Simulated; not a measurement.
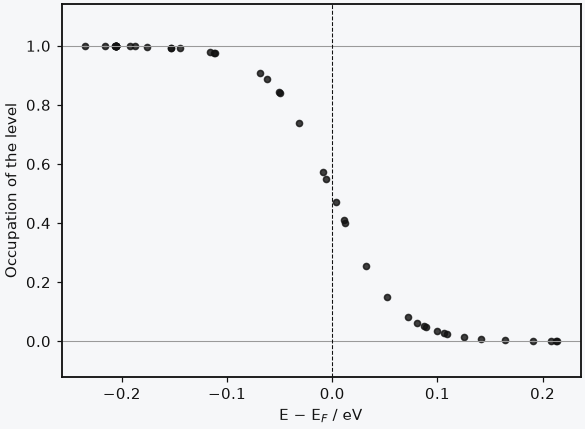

Occupations of the one-electron levels of the k mesh against their energy, from a run on AlMoAs$_{3}$, space group R3m (No. 160), 5 atoms in the cell, BiSbTe3-160 type type, with the program.

Name the smearing function and its width.

Answer. Fermi-Dirac smearing with a width of 0.03 eV. The occupations stay between 0 and 1 and have long exponential tails; the slope at the Fermi level is 1/(4 × width).

Cost: the r2SCAN+rVV10 relaxation behind this (5 atoms in its input) took 5.2 min (wall time) on 2 threads of Arm Neoverse V1, with a peak memory of 0.78 GiB. The host was shared with other jobs. The program was a development build.
